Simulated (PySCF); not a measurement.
## Run report: C5H6F2, NMR shielding calculation

System: C5H6F2.
Method: GIAO PBE0/pcSseg-1 NMR shielding, non-relativistic, gas phase (PySCF 2.14.0).

The geometry comes from this level: GFN2-xTB. It belongs to a series of runs on one base structure; here: PBE0/pcSseg-1; guess atom. Figures and captions count atoms from 1; the log counts them from 0 in places.

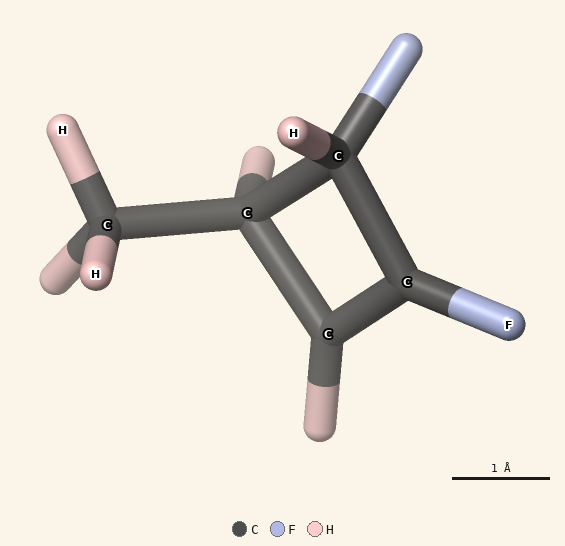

Figure 1. The structure as given in the input (stick view, seen at a tilt).

Input
```
{"job": {"kind": "nmr", "xc": "PBE0", "basis": "pcSseg-1", "pop": false, "scf": {"guess": "atom"}}, "charge": 0, "multiplicity": 1}
C      1.637802    -0.147071     0.065087
C      0.218343     0.100723     0.543386
C     -0.765036    -1.041441     0.368842
C     -1.563693    -0.327602    -0.413167
F     -2.710425    -0.572308    -1.044567
C     -0.708107     0.907728    -0.417562
F     -1.260338     2.037368     0.125703
H      2.137100    -0.844115     0.733202
H      2.200593     0.782925     0.052131
H      1.634469    -0.571010    -0.936355
H      0.214866     0.528921     1.547103
H     -0.768746    -2.048068     0.736573
H     -0.271217     1.194437    -1.378104
```

The first line tells a small driver script what to run in PySCF; the rest is the geometry in Å.

Run on 1 CPU thread, shared host.

Command:
```bash
OMP_NUM_THREADS=1 python <driver script> task.json out
```

The program's output
```
final grid: 111480 points
cycle   1  E = -393.0504593298  dE =  2.085e+00  |g| = 1.034e+00  |ddm| = 3.384e+00
cycle   2  E = -392.9676122751  dE =  8.285e-02  |g| = 1.143e+00  |ddm| = 1.775e+00
cycle   3  E = -393.2902328579  dE = -3.226e-01  |g| = 2.554e-01  |ddm| = 1.184e+00
cycle   4  E = -393.3042093654  dE = -1.398e-02  |g| = 5.786e-02  |ddm| = 2.732e-01
cycle   5  E = -393.3048289635  dE = -6.196e-04  |g| = 1.784e-02  |ddm| = 5.465e-02
cycle   6  E = -393.3049014289  dE = -7.247e-05  |g| = 4.106e-03  |ddm| = 1.724e-02
cycle   7  E = -393.3049051907  dE = -3.762e-06  |g| = 8.077e-04  |ddm| = 3.769e-03
cycle   8  E = -393.3049052888  dE = -9.808e-08  |g| = 3.804e-04  |ddm| = 8.220e-04
cycle   9  E = -393.3049053146  dE = -2.581e-08  |g| = 6.835e-05  |ddm| = 3.210e-04
cycle  10  E = -393.3049053156  dE = -1.003e-09  |g| = 1.639e-05  |ddm| = 8.587e-05
cycle  11  E = -393.3049053156  dE = -4.729e-11  |g| = 8.499e-06  |ddm| = 1.808e-05
converged SCF energy = -393.3049053156

GIAO shielding tensors (ppm)
atom      isotropic    diamagn.    paramagn.     s11        s22        s33       span
  0 C      168.112     246.872     -78.760    153.319    164.519    186.498     33.179
  1 C      147.819     248.193    -100.374    126.479    147.981    168.996     42.517
  2 C       65.013     256.497    -191.485    -24.609     81.812    137.836    162.445
  3 C       23.389     255.612    -232.223    -73.699     62.561     81.307    155.006
  4 F      266.787     471.075    -204.288    154.833    291.194    354.334    199.500
  5 C       87.317     246.631    -159.314     60.631     81.166    120.155     59.524
  6 F      377.918     470.151     -92.233    355.307    374.047    404.399     49.093
  7 H       30.376      29.092       1.284     26.178     28.068     36.881     10.703
  8 H       30.128      29.265       0.864     26.054     27.896     36.435     10.382
  9 H       31.113      29.891       1.222     27.524     29.551     36.264      8.740
 10 H       29.125      30.394      -1.268     24.655     28.647     34.074      9.418
 11 H       26.414      31.496      -5.082     24.659     25.367     29.216      4.557
 12 H       26.582      29.892      -3.310     23.711     26.976     29.059      5.348
```

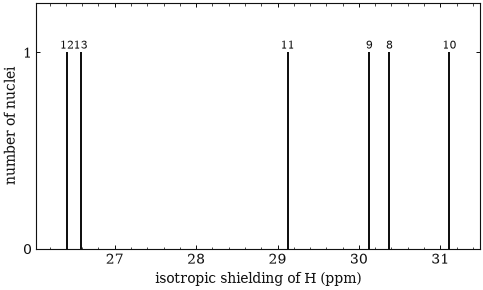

Figure 2. Isotropic shieldings of the hydrogen nuclei in this fixed geometry, labelled by atom number; shielding grows to the right, so chemical shift grows to the left. The least shielded is H12 (26.4 ppm), the most shielded H10 (31.1 ppm).

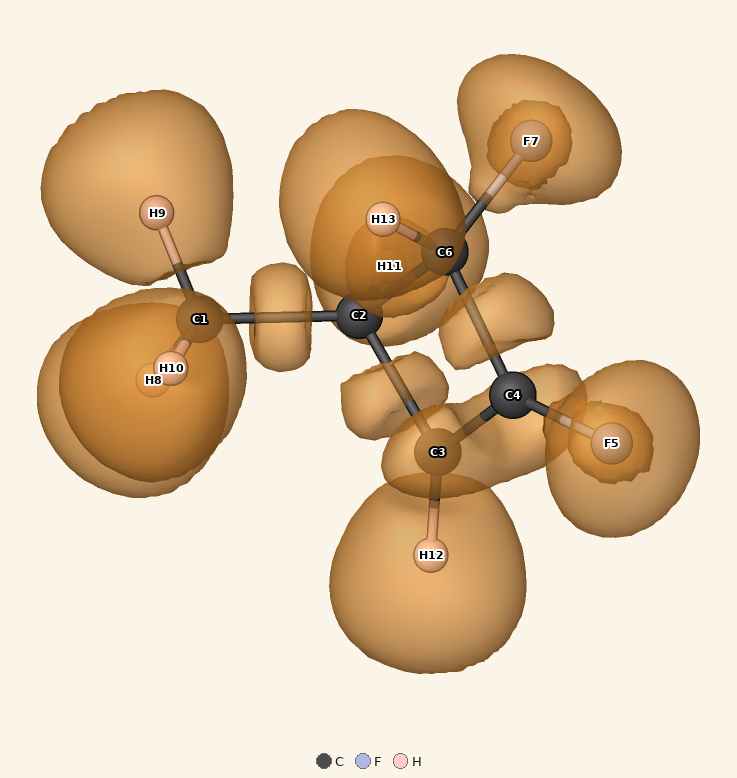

Figure 3. Isosurface of the ELF at 0.75 (orange), seen at a tilt. Only the valence region is drawn (cores and ρ < 0.01 e/Å³ removed). Values along the shortest contacts: C–C (1.33 Å): the ELF peaks at about 0.90 between the atoms (a multiple bond by its length, whose ELF region spreads away from the axis). C–F (1.33 Å): the ELF peaks at about 0.85 between the atoms (a shared but strongly polarised pair).

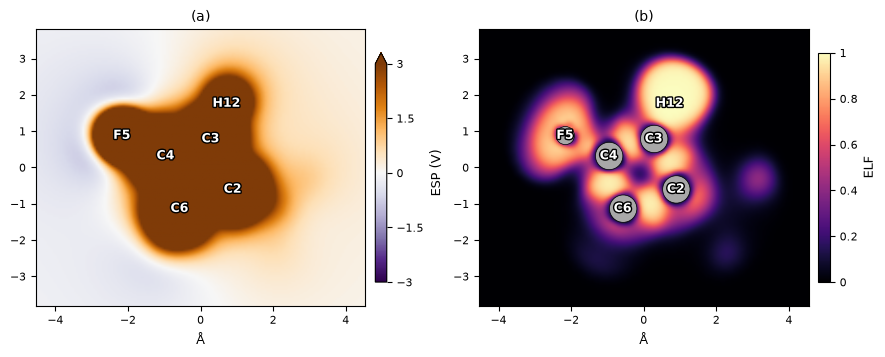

Figure 4. (a) molecular electrostatic potential; (b) ELF on the plane of atoms C2, C3 and H12. Grey discs, where drawn, cover atomic cores. Atoms in the plane: C, F and H. C–C (1.33 Å): the ELF peaks at about 0.90 between the atoms (a multiple bond by its length, whose ELF region spreads away from the axis). C–C (1.50 Å): the ELF peaks at about 0.95 between the atoms, which marks a covalent bond.

Results in brief

| quantity | value |
| --- | --- |
| outcome | converged |
| total energy | −393.304905 hartree |
| HOMO | −7.67 eV |
| LUMO | −0.05 eV |
| dipole moment | 2.49 D |
| isotropic shielding, C | 23.4 to 168.1 ppm |
| isotropic shielding, F | 266.8 to 377.9 ppm |
| isotropic shielding, H | 26.4 to 31.1 ppm |
| wall time | 25 s |
| peak memory | 0.74 GiB |

Remarks

Settings chosen away from the usual ones: PBE0/pcSseg-1; guess atom.

Hardware: one thread of Arm Neoverse V1. The machine was shared with other jobs.
